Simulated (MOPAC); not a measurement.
## Single-point calculation of C$_{3}$H$_{9}$OSn (charge +1)

- system: C$_{3}$H$_{9}$OSn, charge +1
- method: MNDO, closed shell (MOPAC 23.2.5)

The geometry was optimised with MNDO.

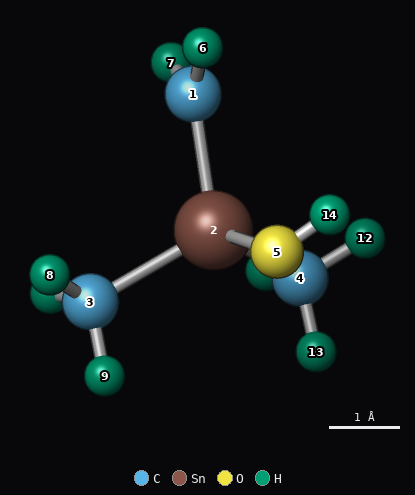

The structure as given in the input (ball-and-stick view, seen at a tilt; atoms are numbered from 1 in the order of the input). Sticks mark near contacts.

The input (job.mop)
```
CHARGE=1 1SCF DISP MNDO AUX(PRECISION=6) THREADS=1
C3H9OSn, MNDO

C -1.089423 1 1.710033 1 -0.166372 1
Sn 0.063759 1 0.081164 1 -0.200725 1
C 1.675534 1 0.248853 1 1.078286 1
C -1.048951 1 -1.638799 1 0.062569 1
O 0.871604 1 -0.008157 1 -2.019884 1
H -1.051766 1 2.463733 1 -0.941894 1
H -1.783706 1 1.895770 1 0.642968 1
H 2.248417 1 1.160872 1 0.841196 1
H 2.332067 1 -0.630571 1 0.969797 1
H 1.315074 1 0.306946 1 2.119547 1
H -1.473672 1 -1.649859 1 1.080864 1
H -1.872003 1 -1.676413 1 -0.670916 1
H -0.406494 1 -2.525323 1 -0.070824 1
H 0.231618 1 0.050193 1 -2.699477 1
```

Machine: 1 thread of Arm Neoverse N1, 98 GiB of memory available, shared host.

Run as:
```bash
mopac job.mop
```

The program's output
```
MOPAC v23.2.5
MNDO CALCULATION RESULTS

 *  MNDO       - The MNDO Hamiltonian to be used
 *
 *
 *
 *                 CHARGE ON SYSTEM = +1
 *
 *
 *
 *  1SCF       - DO 1 SCF AND THEN STOP
 *  THREADS=1  - MULTI-THREADING NOT USED
 *  AUX        - OUTPUT AUXILIARY INFORMATION
 *  DISP       - PRINT DISPERSION AND HYDROGEN BOND ENERGIES
CHARGE=1 1SCF DISP MNDO AUX(PRECISION=6) THREADS=1
 C3H9OSn, MNDO

   ATOM   CHEMICAL          X               Y               Z
  NUMBER   SYMBOL      (ANGSTROMS)     (ANGSTROMS)     (ANGSTROMS)

     1       C         -1.08942300  *   1.71003300  *  -0.16637200  *
     2      Sn          0.06375900  *   0.08116400  *  -0.20072500  *
     3       C          1.67553400  *   0.24885300  *   1.07828600  *
     4       C         -1.04895100  *  -1.63879900  *   0.06256900  *
     5       O          0.87160400  *  -0.00815700  *  -2.01988400  *
     6       H         -1.05176600  *   2.46373300  *  -0.94189400  *
     7       H         -1.78370600  *   1.89577000  *   0.64296800  *
     8       H          2.24841700  *   1.16087200  *   0.84119600  *
     9       H          2.33206700  *  -0.63057100  *   0.96979700  *
    10       H          1.31507400  *   0.30694600  *   2.11954700  *
    11       H         -1.47367200  *  -1.64985900  *   1.08086400  *
    12       H         -1.87200300  *  -1.67641300  *  -0.67091600  *
    13       H         -0.40649400  *  -2.52532300  *  -0.07082400  *
    14       H          0.23161800  *   0.05019300  *  -2.69947700  *

          CARTESIAN COORDINATES

    NO.       ATOM           X           Y           Z

     1         C         -1.0894      1.7100     -0.1664
     2        Sn          0.0638      0.0812     -0.2007
     3         C          1.6755      0.2489      1.0783
     4         C         -1.0490     -1.6388      0.0626
     5         O          0.8716     -0.0082     -2.0199
     6         H         -1.0518      2.4637     -0.9419
     7         H         -1.7837      1.8958      0.6430
     8         H          2.2484      1.1609      0.8412
     9         H          2.3321     -0.6306      0.9698
    10         H          1.3151      0.3069      2.1195
    11         H         -1.4737     -1.6499      1.0809
    12         H         -1.8720     -1.6764     -0.6709
    13         H         -0.4065     -2.5253     -0.0708
    14         H          0.2316      0.0502     -2.6995

           Empirical Formula: C3 H9 O Sn  =    14 atoms

      MOLECULAR POINT GROUP   :   C1

      RHF CALCULATION, NO. OF DOUBLY OCCUPIED LEVELS = 15

 -------------------------------------------------------------------------------
 CHARGE=1 1SCF DISP MNDO AUX(PRECISION=6) THREADS=1
 C3H9OSn, MNDO

     1SCF WAS SPECIFIED, SO BFGS WAS NOT USED
     SCF FIELD WAS ACHIEVED

                              MNDO CALCULATION

          FINAL HEAT OF FORMATION =        192.99271 KCAL/MOL =     807.48148 KJ/MOL

          TOTAL ENERGY            =     -21187.13774 KCAL/MOL = ELECTRONIC ENERGY + CORE-CORE REPULSION
          ENERGY OF ATOMS         =      21380.13045 KCAL/MOL
                              SUM =        192.99271 KCAL/MOL
          DISPERSION ENERGY       =          0.00000 KCAL/MOL
                              SUM =        192.99271 KCAL/MOL = FINAL HEAT OF FORMATION

          TOTAL ENERGY            =       -918.76125 EV
          ELECTRONIC ENERGY       =      -3037.32883 EV
          CORE-CORE REPULSION     =       2118.56758 EV
          COSMO AREA              =        143.83 SQUARE ANGSTROMS
          COSMO VOLUME            =        137.36 CUBIC ANGSTROMS

          IONIZATION POTENTIAL    =         15.425878 EV
          HOMO LUMO ENERGIES (EV) =        -15.426 -8.171
          NO. OF FILLED LEVELS    =         15
          MOLECULAR WEIGHT        =        179.7935         POINT GROUP:  C1

          MOLECULAR DIMENSIONS (Angstroms)

            Atom       Atom       Distance
            H    12    H     8     5.22633
            H     6    H     9     4.72279
            H     7    H    14     4.05792

          SCF CALCULATIONS        =          1

          WALL-CLOCK TIME         =      0.016 SECONDS
          COMPUTATION TIME        =      0.015 SECONDS

   ATOM   CHEMICAL          X               Y               Z
  NUMBER   SYMBOL      (ANGSTROMS)     (ANGSTROMS)     (ANGSTROMS)

     1       C         -1.08942300  *   1.71003300  *  -0.16637200  *
     2      Sn          0.06375900  *   0.08116400  *  -0.20072500  *
     3       C          1.67553400  *   0.24885300  *   1.07828600  *
     4       C         -1.04895100  *  -1.63879900  *   0.06256900  *
     5       O          0.87160400  *  -0.00815700  *  -2.01988400  *
     6       H         -1.05176600  *   2.46373300  *  -0.94189400  *
     7       H         -1.78370600  *   1.89577000  *   0.64296800  *
     8       H          2.24841700  *   1.16087200  *   0.84119600  *
     9       H          2.33206700  *  -0.63057100  *   0.96979700  *
    10       H          1.31507400  *   0.30694600  *   2.11954700  *
    11       H         -1.47367200  *  -1.64985900  *   1.08086400  *
    12       H         -1.87200300  *  -1.67641300  *  -0.67091600  *
    13       H         -0.40649400  *  -2.52532300  *  -0.07082400  *
    14       H          0.23161800  *   0.05019300  *  -2.69947700  *

                             CARTESIAN COORDINATES

   1    C       -1.089423000     1.710033000    -0.166372000
   2   Sn        0.063759000     0.081164000    -0.200725000
   3    C        1.675534000     0.248853000     1.078286000
   4    C       -1.048951000    -1.638799000     0.062569000
   5    O        0.871604000    -0.008157000    -2.019884000
   6    H       -1.051766000     2.463733000    -0.941894000
   7    H       -1.783706000     1.895770000     0.642968000
   8    H        2.248417000     1.160872000     0.841196000
   9    H        2.332067000    -0.630571000     0.969797000
  10    H        1.315074000     0.306946000     2.119547000
  11    H       -1.473672000    -1.649859000     1.080864000
  12    H       -1.872003000    -1.676413000    -0.670916000
  13    H       -0.406494000    -2.525323000    -0.070824000
  14    H        0.231618000     0.050193000    -2.699477000

           Empirical Formula: C3 H9 O Sn  =    14 atoms

      MOLECULAR POINT GROUP   :   C1

                  EIGENVALUES
 -42.79186 -36.71601 -35.21667 -34.86224 -23.12327 -21.76897 -20.97786 -18.95530
 -18.73311 -18.52381 -18.37749 -17.61711 -16.53484 -16.25764 -15.42588  -8.17077
  -6.00700  -3.15744  -3.03962  -2.32935  -2.17581  -2.04931  -0.29045  -0.23384
  -0.18886  -0.14151   1.27216   1.32330   2.57906

              NET ATOMIC CHARGES AND DIPOLE CONTRIBUTIONS

  ATOM NO.   TYPE          CHARGE      No. of ELECS.   s-Pop       p-Pop
    1          C           0.351749        3.6483     1.39104     2.25721
    2         Sn           0.357610        3.6424     1.47203     2.17036
    3          C           0.041497        3.9585     1.24063     2.71787
    4          C           0.012059        3.9879     1.24260     2.74534
    5          O          -0.387903        6.3879     1.83290     4.55501
    6          H           0.089254        0.9107     0.91075
    7          H           0.086907        0.9131     0.91309
    8          H           0.038601        0.9614     0.96140
    9          H           0.067474        0.9325     0.93253
   10          H           0.031947        0.9681     0.96805
   11          H           0.035216        0.9648     0.96478
   12          H           0.029155        0.9708     0.97085
   13          H           0.065073        0.9349     0.93493
   14          H           0.181364        0.8186     0.81864
 DIPOLE           X         Y         Z       TOTAL
 POINT-CHG.    -3.753     3.304     2.884     5.773
 HYBRID        -1.180     1.155    -0.946     1.903
 SUM           -4.934     4.459     1.939     6.927

          ATOMIC ORBITAL ELECTRON POPULATIONS

     Atom    s        px        py        pz
    1  C   1.39104   0.58594   0.90767   0.76360
    2 Sn   1.47203   0.74943   0.69066   0.73026
    3  C   1.24063   0.84954   0.98380   0.88453
    4  C   1.24260   0.92834   0.85884   0.95816
    5  O   1.83290   1.44060   1.95219   1.16221
    6  H   0.91075
    7  H   0.91309
    8  H   0.96140
    9  H   0.93253
   10  H   0.96805
   11  H   0.96478
   12  H   0.97085
   13  H   0.93493
   14  H   0.81864

 *                    *
 * JOB ENDED NORMALLY *
 *                    *

 TOTAL JOB TIME:             0.02 SECONDS

 == MOPAC DONE ==
```

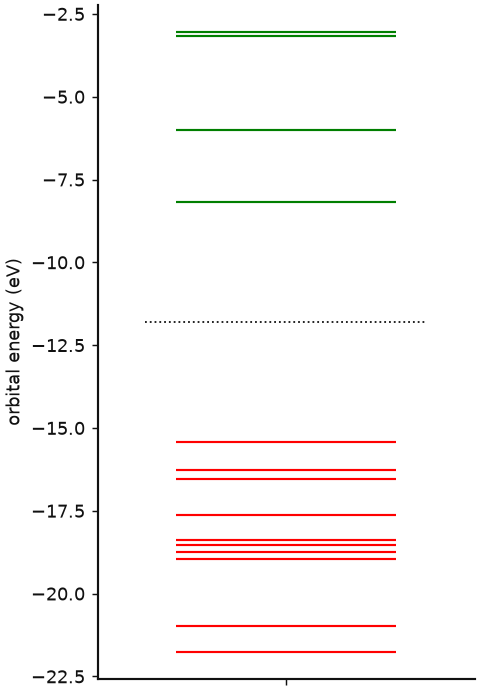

Orbital energies near the frontier; the dotted line parts filled from empty levels, and levels within 0.02 eV of each other stand side by side. Highest filled −15.43 eV, lowest empty −8.17 eV, 7.26 eV apart.

Key numbers

| quantity | value |
| --- | --- |
| outcome | converged |
| total energy | −33.763853 hartree |
| dispersion energy | 0.000000 hartree |
| heat of formation | 192.99 kcal/mol |
| basis functions | 29 |
| HOMO | −15.43 eV |
| LUMO | −8.17 eV |
| peak memory | 0.074 GiB |

MOPAC's energies along a path are heats of formation.
